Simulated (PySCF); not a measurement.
**C8H7F: density, localisation and related maps**

```xyz
16

F    -0.0345   -1.4646    2.2192
C    -0.0174   -0.7156    1.0856
C     0.9712   -0.9155   -0.0794
C    -0.2047   -0.7820   -1.0733
C     0.0173    0.7445   -1.1292
C     1.1879    0.6140   -0.1314
C     0.2053    0.8089    1.0456
C    -0.9663    0.9330    0.0454
C    -1.1948   -0.5946    0.0987
H     1.7486   -1.6670   -0.1162
H    -0.3703   -1.4240   -1.9291
H     0.0312    1.3399   -2.0333
H     2.1499    1.1022   -0.2237
H     0.3693    1.4389    1.9099
H    -1.7488    1.6794    0.0951
H    -2.1517   -1.0886    0.2047
```

Geometry: GFN2-xTB.

The calculation used PySCF, PBE0/pcSseg-1, SCF density, gas phase, non-relativistic.

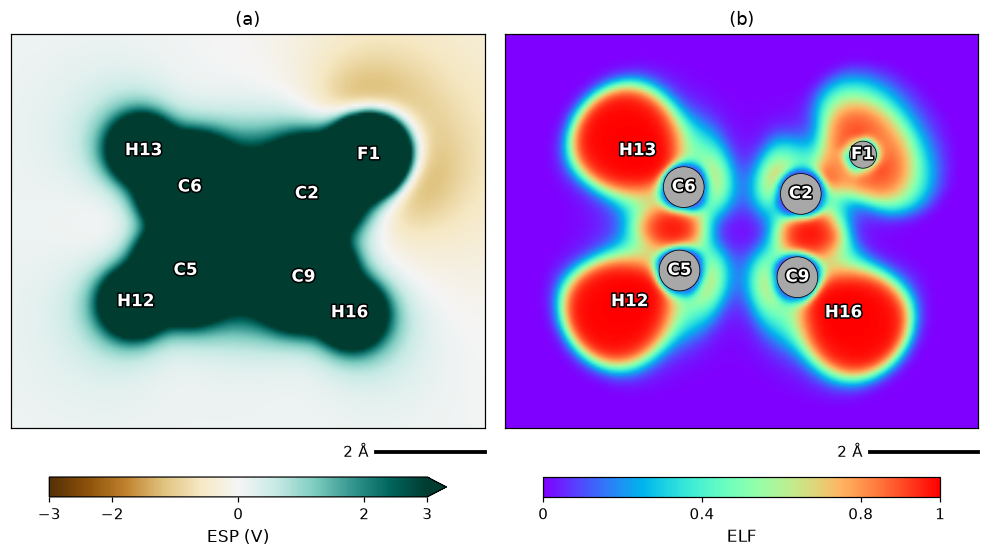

Figure 1. (a) molecular electrostatic potential; (b) electron localisation function on the plane of atoms C6, C5 and H12. Grey discs cover the atomic cores in the ELF map.

> What do the fields say about this system?

- The section cuts through F, C and H sites.
- C–F (1.36 Å): the ELF peaks at about 0.85 between the atoms (a shared but strongly polarised pair).
- C–C (1.54 Å): the ELF peaks at about 0.95 between the atoms; a covalent bond.
- C–H (1.08 Å): the ELF climbs to about 1 towards the hydrogen, as it does in any bond to H: an ordinary covalent bond to hydrogen.
- The ELF also peaks beside F1, away from the bonds: lone-pair regions.
- In this plane, outside the dense part of the molecule, the potential is most negative (−1.2 V) near F1.

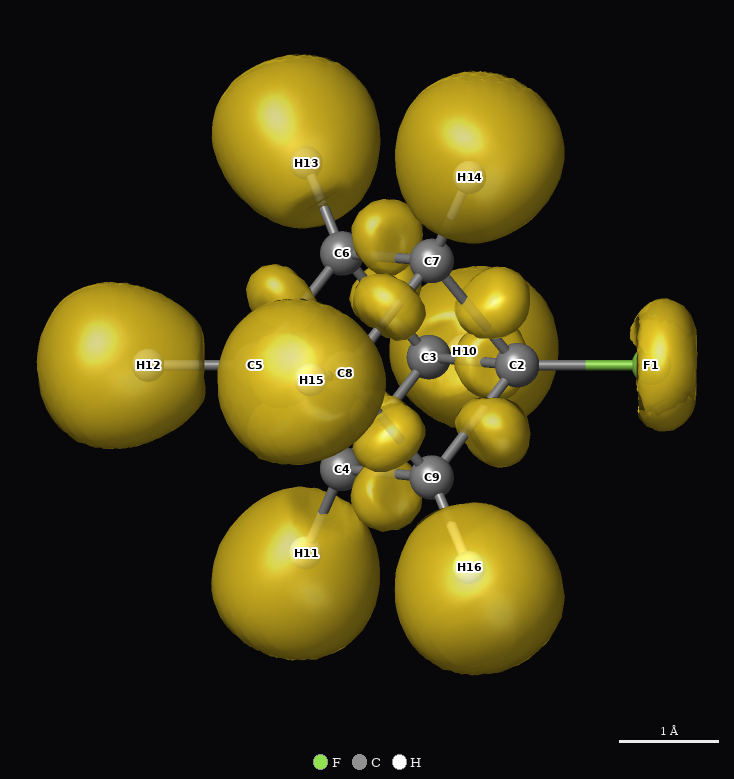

Figure 2. Isosurface of the electron localisation function at 0.85 (yellow), seen across its widest extent. Only the valence region is drawn (cores and ρ < 0.01 e/Å³ removed).

> What do the ELF domains correspond to?

The surface consists of twelve regions between bonded C–C atoms (shared pairs), seven regions around hydrogen nuclei and one region wrapped around F (its lone pairs, merged into a ring or cap).

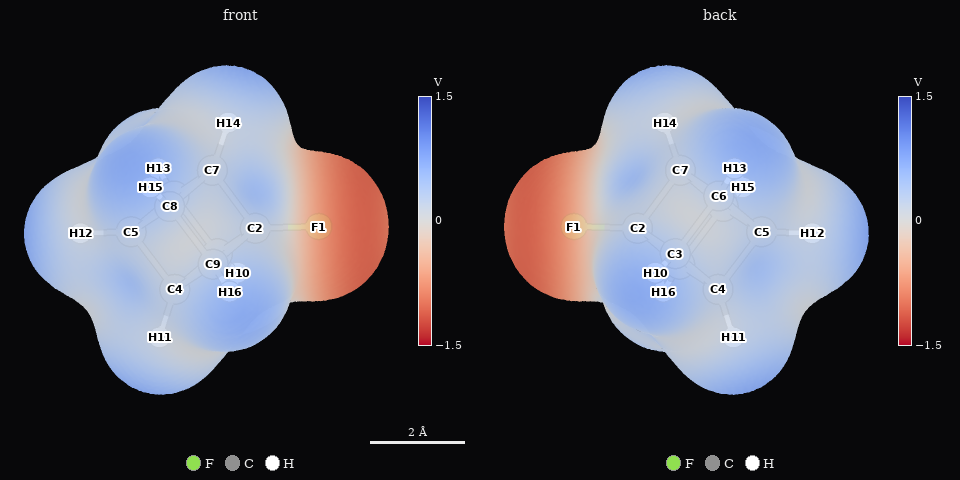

Figure 3. The molecular electrostatic potential painted on the density surface at 0.002 e/bohr³, seen from the front and from behind; the colour scale runs from red (negative) to blue (positive).

> Describe the electrostatic potential map.

The most negative region (about −1.1 V) lies over F1, the most positive (about +0.7 V) over the H atoms.

> How polar is the molecule by this calculation?

Its dipole moment is 1.81 D.

The PBE0/pcSseg-1 NMR shielding run behind this (16 atoms in its input) took 91 s (wall time) on one thread (processor not recorded).
